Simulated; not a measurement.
# S on Ta(110): the work function

The potential energy of an electron, averaged over planes parallel to the surface, for a clean slab of Ta(110) and one with S on its upper face (PBE). Zero is each slab's Fermi level.

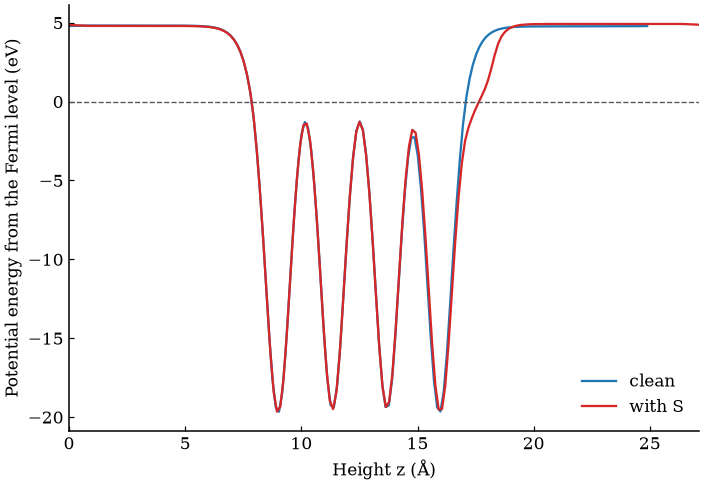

There is one S atom to 31.0 Å² of surface. S raises the work function of the covered face from 4.77 to 4.92 eV; the bare lower face of the same slab stays at 4.80 eV. A rise means that the layer carries a dipole with its negative end outwards, of 0.03 e Å for each adsorbate. The slopes at the cell's edges are the counter-step of the dipole correction.

Unless a measurement is named, the values are calculated.

What the underlying runs cost (PBE, cutoff 420 eV), all on 4 threads of Arm Neoverse V1, shared host:

| run | formula | atoms | k-mesh | wall time |
| --- | --- | --- | --- | --- |
| relaxation of atoms | Ta | 4 | 12×12×1 | 21 s |
| relaxation of atoms and DOS | Ta16S | 17 | 6×6×1 | 6.8 min |
